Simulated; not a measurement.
# Electronic density of states of amorphous Hg₁₉Zn₁₄Se₁₃S₂₀

Amorphous Hg₁₉Zn₁₄Se₁₃S₂₀. The cell has 66 atoms. It was melted and quenched with a classical force field, then relaxed with the functional used here. Computed with r²SCAN (a plane-wave cutoff of 500 eV and the Γ point alone). The curves show what each element contributes.

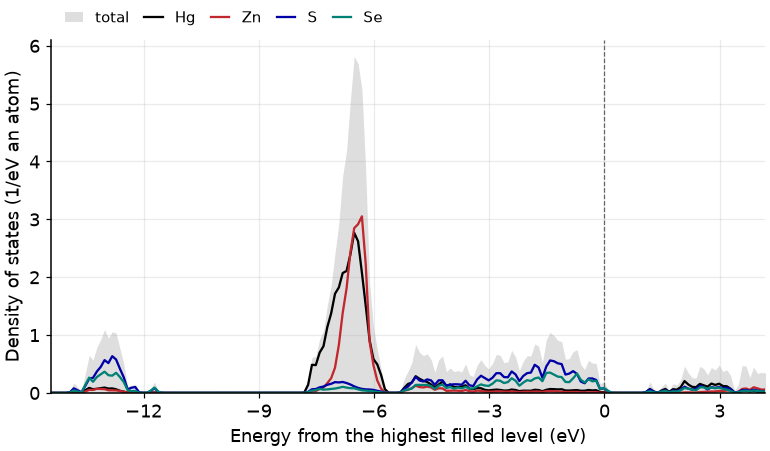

Filled and empty levels are 1.2 eV apart. Only the Γ point was run; other k-points may narrow this a little. The uppermost 1.5 eV of filled states are a mix of S p (50 %) and Se p (40 %). In the first eV above the gap, Hg s has the largest share (about 40 %). Above the gap the curves fall short of the total, since atomic orbitals describe the empty states only in part. Gaps from r²SCAN are as a rule too small. Spin–orbit coupling is left out. This cell is one sample of the disorder; single levels at the edges of the gap, and with them its width, differ from sample to sample.

Cost of the run (SCF and DOS, r2SCAN, Zn14Hg19Se13S20, 66 atoms, k-mesh 1×1×1, cutoff 500 eV): 66 s of wall time on 4 threads of Intel Xeon Platinum 8488C (Sapphire Rapids), shared host.
